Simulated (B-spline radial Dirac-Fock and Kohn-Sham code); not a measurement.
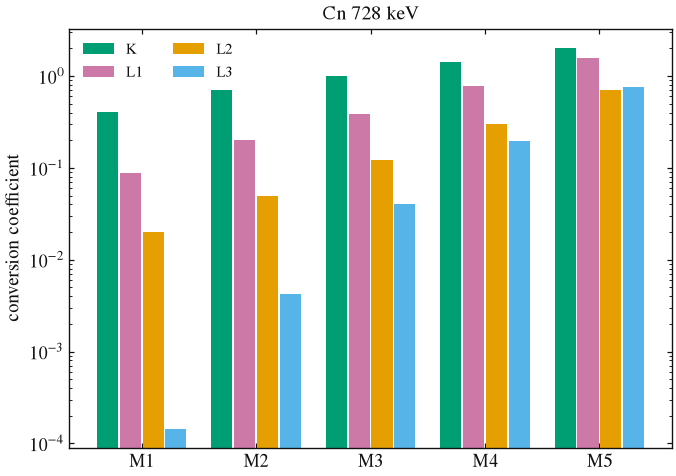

Figure. Internal conversion coefficients by shell for magnetic multipoles at a transition energy of 728 keV (K and L shells). It refers to copernicium (Z = 112). Level of theory: a Dirac–Hartree–Slater potential of the neutral atom, no hole, surface-current nucleus; calculated with a B-spline radial code.

Describe what the figure shows.

The shells shown sum to 0.516 (M1), 0.959 (M2), 1.54 (M3), 2.68 (M4), 5.10 (M5). The largest bar is K for M1, K for M2, K for M3, K for M4, K for M5.
